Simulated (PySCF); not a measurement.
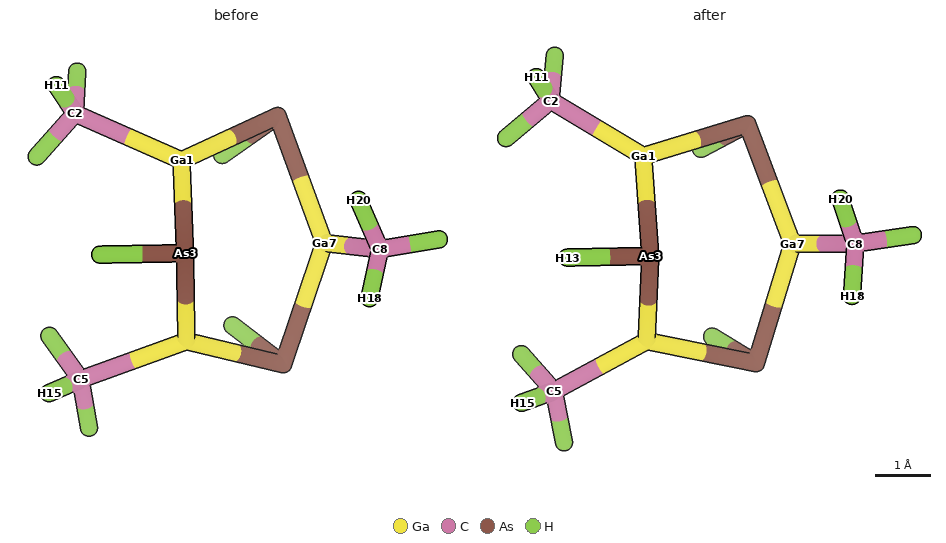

The structure of C$_{3}$H$_{12}$As$_{3}$Ga$_{3}$ before (left) and after (right) a relaxation, at one scale.

The picture is a stick view, seen face on.

The start comes from GFN2-xTB. Its atoms were then displaced at random by about 0.03 Å.

Theory: PBE0-D3(BJ)/def2-SVP geometry optimisation, gas phase (PySCF). 

Summarise the run.

The energy falls by 105.1 kJ/mol in 7 geometry steps. The largest move after the best rigid fit is that of an H atom, 0.35 Å. By element the largest moves are H 0.35 Å, As 0.30 Å, Ga 0.27 Å, C 0.25 Å. Some distances before and after: As–Ga 3.784 → 3.519 Å, C–Ga 2.149 → 1.971 Å, As–Ga 2.600 → 2.434 Å, As–Ga 2.567 → 2.425 Å. Bond angles that change, for instance: As–Ga–As 132.7° → 121.3°, As–Ga–As 130.1° → 120.3°, Ga–As–H 88.2° → 97.6°. Cost: 4.5 min on 2 threads of AMD EPYC 9R45 96-Core Processor, with other jobs on the host.
